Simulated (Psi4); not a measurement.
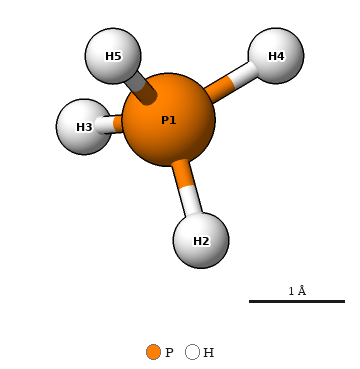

Figure 1. The structure as given in the input (ball-and-stick view, seen at a tilt; atoms are numbered from 1 in the order of the input). Bond lengths as drawn: H–P 1.38 Å.

**Excited-state calculation of PH4 (charge +1) (part 1 of 2)**

System: PH4 (phosphonium), charge +1, SMILES [PH4+].
Method: EOM-CCSD/3-21G, RHF (Psi4 1.11).

The geometry comes from this level: GFN2-xTB.

**Input file (h4p.dat)**
```
memory 1600 MB

molecule mol {
  1 1
  P     -0.000020     0.000000     0.000050
  H      1.357460    -0.061330     0.210450
  H     -0.617320    -1.016050     0.691010
  H     -0.261860    -0.133750    -1.343340
  H     -0.478250     1.211140     0.441830
  symmetry c1
  no_reorient
  no_com
}

set globals {
  basis 3-21G
  reference rhf
  freeze_core true
  scf_type pk
  roots_per_irrep [3]
  diis false
  maxiter 60
}

energy("eom-ccsd")
```

Hardware: 1 thread of AMD EPYC (Zen 3), 64 GiB of memory available, shared host.

Launched with:
```bash
psi4 -i h4p.dat -o h4p.out -n 1
```

**Log**
```
Psi4 1.11 release

   => Loading Basis Set <=

    Name: 3-21G
    Role: ORBITAL
    Keyword: BASIS

         ---------------------------------------------------------
                                   SCF
                              RHF Reference
                        1 Threads,   1525 MiB Core
         ---------------------------------------------------------

  ==> Geometry <==

    Molecular point group: c1
    Full point group: C1

    Geometry (in Angstrom), charge = 1, multiplicity = 1:

       Center              X                  Y                   Z               Mass
    ------------   -----------------  -----------------  -----------------  -----------------
         P           -0.000020000000     0.000000000000     0.000050000000    30.973761998420
         H            1.357460000000    -0.061330000000     0.210450000000     1.007825032230
         H           -0.617320000000    -1.016050000000     0.691010000000     1.007825032230
         H           -0.261860000000    -0.133750000000    -1.343340000000     1.007825032230
         H           -0.478250000000     1.211140000000     0.441830000000     1.007825032230

  Running in c1 symmetry.

  Rotational constants: A =      3.31769  B =      3.31725  C =      3.31684 [cm^-1]
  Rotational constants: A =  99461.86989  B =  99448.58895  C =  99436.45702 [MHz]
  Nuclear repulsion =   24.503795143253772

  Charge       = 1
  Multiplicity = 1
  Electrons    = 18
  Nalpha       = 9
  Nbeta        = 9

  ==> Algorithm <==

  SCF Algorithm Type is PK.
  DIIS disabled.
  MOM disabled.
  Fractional occupation disabled.
  Guess Type is SAD.
  Energy threshold   = 1.00e-08
  Density threshold  = 1.00e-08
  Integral threshold = 1.00e-12

  ==> Primary Basis <==

  Basis Set: 3-21G
    Blend: 3-21G
    Number of shells: 15
    Number of basis functions: 21
    Number of Cartesian functions: 21
    Spherical Harmonics?: false
    Max angular momentum: 1

  ==> Integral Setup <==

  Using in-core PK algorithm.
   Calculation information:
      Number of atoms:                   5
      Number of AO shells:              15
      Number of primitives:             27
      Number of atomic orbitals:        21
      Number of basis functions:        21

      Integral cutoff                 1.00e-12
      Number of threads:                 1

  Performing in-core PK
  Using 53592 doubles for integral storage.
  We computed 7260 shell quartets total.
  Whereas there are 7260 unique shell quartets.

  ==> DiskJK: Disk-Based J/K Matrices <==

    J tasked:                  Yes
    K tasked:                  Yes
    wK tasked:                  No
    Memory [MiB]:             1144
    Schwarz Cutoff:          1E-12

  Minimum eigenvalue in the overlap matrix is 2.3479728659E-02.
  Reciprocal condition number of the overlap matrix is 6.5333742191E-03.
    Using symmetric orthogonalization.

  ==> Pre-Iterations <==

  SCF Guess: Superposition of Atomic Densities via on-the-fly atomic UHF (no occupation information).

   -------------------------
    Irrep   Nso     Nmo
   -------------------------
     A         21      21
   -------------------------
    Total      21      21
   -------------------------

  ==> Iterations <==

                        Total Energy        Delta E     RMS |[F,P]|

   @RHF iter SAD:  -341.10099320410973   -3.41101e+02   0.00000e+00
   @RHF iter   1:  -340.97405381450199    1.26939e-01   7.89940e-03 ADIIS
   @RHF iter   2:  -340.99645756846348   -2.24038e-02   1.56363e-03 ADIIS
   @RHF iter   3:  -340.99755760522174   -1.10004e-03   4.08782e-04 ADIIS
   @RHF iter   4:  -340.99761392127834   -5.63161e-05   2.47447e-04 ADIIS
   @RHF iter   5:  -340.99763019701152   -1.62757e-05   1.86115e-04 ADIIS
   @RHF iter   6:  -340.99763754199603   -7.34498e-06   1.52328e-04 ADIIS
   @RHF iter   7:  -340.99764160648510   -4.06449e-06   1.30519e-04 ADIIS
   @RHF iter   8:  -340.99764409040466   -2.48392e-06   1.15457e-04 ADIIS
   @RHF iter   9:  -340.99764580798740   -1.71758e-06   1.03882e-04 ADIIS
   @RHF iter  10:  -340.99764703571117   -1.22772e-06   9.48242e-05
   @RHF iter  11:  -340.99765267891456   -5.64320e-06   2.97733e-05
   @RHF iter  12:  -340.99765326822126   -5.89307e-07   9.91891e-06
   @RHF iter  13:  -340.99765333106751   -6.28463e-08   3.22375e-06
   @RHF iter  14:  -340.99765333780510   -6.73759e-09   1.06492e-06
   @RHF iter  15:  -340.99765333852861   -7.23503e-10   3.48147e-07
   @RHF iter  16:  -340.99765333860614   -7.75344e-11   1.14469e-07
   @RHF iter  17:  -340.99765333861478   -8.64020e-12   3.74942e-08
   @RHF iter  18:  -340.99765333861501   -2.27374e-13   1.23062e-08
   @RHF iter  19:  -340.99765333861586   -8.52651e-13   4.03353e-09
  Energy and wave function converged.

  ==> Post-Iterations <==

    Orbital Energies [Eh]
    ---------------------

    Doubly Occupied:

       1A    -79.697318     2A     -7.781492     3A     -5.666856
       4A     -5.666856     5A     -5.666854     6A     -1.203055
       7A     -0.842733     8A     -0.842711     9A     -0.842664

    Virtual:

      10A     -0.062091    11A     -0.062043    12A     -0.062014
      13A     -0.000787    14A      0.312161    15A      0.312170
      16A      0.312188    17A      0.411822    18A      0.921265
      19A      1.025062    20A      1.025096    21A      1.025118

    Final Occupation by Irrep:
              A
    DOCC [     9 ]
    NA   [     9 ]
    NB   [     9 ]

  @RHF Final Energy:  -340.99765333861586

   => Energetics <=

    Nuclear Repulsion Energy =             24.5037951432537717
    One-Electron Energy =                -514.5818180871873437
    Two-Electron Energy =                 149.0803696053176566
    Total Energy =                       -340.9976533386159190

Computation Completed

Properties will be evaluated at   0.000000,   0.000000,   0.000000 [a0]

Properties computed using the SCF density matrix

 Multipole Moments:

 ------------------------------------------------------------------------------------
     Multipole            Electronic (a.u.)      Nuclear  (a.u.)        Total (a.u.)
 ------------------------------------------------------------------------------------

 L = 1.  Multiply by 2.5417464519 to convert [e a0] to [Debye]
 Dipole X            :          0.0004555           -0.0005102           -0.0000548
 Dipole Y            :         -0.0000367            0.0000189           -0.0000178
 Dipole Z            :         -0.0012636            0.0013228            0.0000592
 Magnitude           :                                                    0.0000826

 ------------------------------------------------------------------------------------

	total time  =          1 seconds =       0.02 minutes
 MINTS: Wrapper to libmints.

   Calculation information:
      Number of threads:                 1
      Number of atoms:                   5
      Number of AO shells:              15
      Number of SO shells:              15
      Number of primitives:             27
      Number of atomic orbitals:        21
      Number of basis functions:        21

      Number of irreps:                  1
      Integral cutoff                 1.00e-12
      Number of functions per irrep: [  21 ]

 OEINTS: Overlap, kinetic, potential, dipole, and quadrupole integrals
         stored in file 35.

      Computing two-electron integrals...done
      Computed 23385 non-zero two-electron integrals.
        Stored in file 33.

	Wfn Parameters:
	--------------------
	Wavefunction         = CCSD
	Number of irreps     = 1
	Number of MOs        = 21
	Number of active MOs = 16
	AO-Basis             = NONE
	Semicanonical        = false
	Reference            = RHF
	Print Level          = 1

	IRREP	# MOs	# FZDC	# DOCC	# SOCC	# VIRT	# FZVR
	-----	-----	------	------	------	------	------
	 A	   21	    5	    4	    0	    12	    0
	Transforming integrals...
	IWL integrals will be deleted.
	(OO|OO)...
	Presorting SO-basis two-electron integrals.
	Sorting File: SO Ints (nn|nn) nbuckets = 1
	Constructing frozen core operators
	Starting first half-transformation.
	Sorting half-transformed integrals.
	First half integral transformation complete.
	Starting second half-transformation.
	Two-electron integral transformation complete.
	(OO|OV)...
	Starting second half-transformation.
	Two-electron integral transformation complete.
	(OO|VV)...
	Starting second half-transformation.
	Two-electron integral transformation complete.
	(OV|OO)...
	Starting first half-transformation.
	Sorting half-transformed integrals.
	First half integral transformation complete.
	Starting second half-transformation.
	Two-electron integral transformation complete.
	(OV|OV)...
	Starting second half-transformation.
	Two-electron integral transformation complete.
	(OV|VV)...
	Starting second half-transformation.
	Two-electron integral transformation complete.
	(VV|OO)...
	Starting first half-transformation.
	Sorting half-transformed integrals.
	First half integral transformation complete.
	Starting second half-transformation.
	Two-electron integral transformation complete.
	(VV|OV)...
	Starting second half-transformation.
	Two-electron integral transformation complete.
	(VV|VV)...
	Starting second half-transformation.
	Two-electron integral transformation complete.
	Frozen core energy     =   -348.05803543402408

	Size of irrep 0 of <ab|cd> integrals:      0.021 (MW) /      0.166 (MB)
	Total:                                     0.021 (MW) /      0.166 (MB)

	Size of irrep 0 of <ia|bc> integrals:      0.007 (MW) /      0.055 (MB)
	Total:                                     0.007 (MW) /      0.055 (MB)

	Size of irrep 0 of tijab amplitudes:       0.002 (MW) /      0.018 (MB)
	Total:                                     0.002 (MW) /      0.018 (MB)

	Nuclear Rep. energy          =     24.50379514325377
	SCF energy                   =   -340.99765333861586
	One-electron energy          =    -27.42450028402690
	Two-electron energy          =      9.98108723618204
	Reference energy             =   -340.99765333861518

	total time  =          0 seconds =       0.00 minutes
            **************************
            *                        *
            *        CCENERGY        *
            *                        *
            **************************

    Nuclear Rep. energy (wfn)     =   24.503795143253772
    SCF energy          (wfn)     = -340.997653338615862
    Reference energy    (file100) = -340.997653338615180

    Input parameters:
    -----------------
    Wave function   =     CCSD
    Reference wfn   =     RHF
    Brueckner       =     No
    Memory (Mbytes) =     1600.0
    Maxiter         =     60
    R_Convergence   =     1.0e-07
    E_Convergence   =     1.0e-06
    Restart         =     Yes
    DIIS            =     No
    AO Basis        =     NONE
    ABCD            =     NEW
    Cache Level     =     2
    Cache Type      =     LOW
    Print Level     =     1
    Num. of threads =     1
    # Amps to Print =     10
    Print MP2 Amps? =     No
    Analyze T2 Amps =     No
    Print Pair Ener =     No
    Local CC        =     No
    SCS-MP2         =     False
    SCSN-MP2        =     False
    SCS-CCSD        =     False
```

Cost: the Psi4 run behind this (5 atoms in its input) needed 8.7 s (wall time) on one thread of AMD EPYC 7R43 (Zen 3). The machine was shared, so the time is rough.
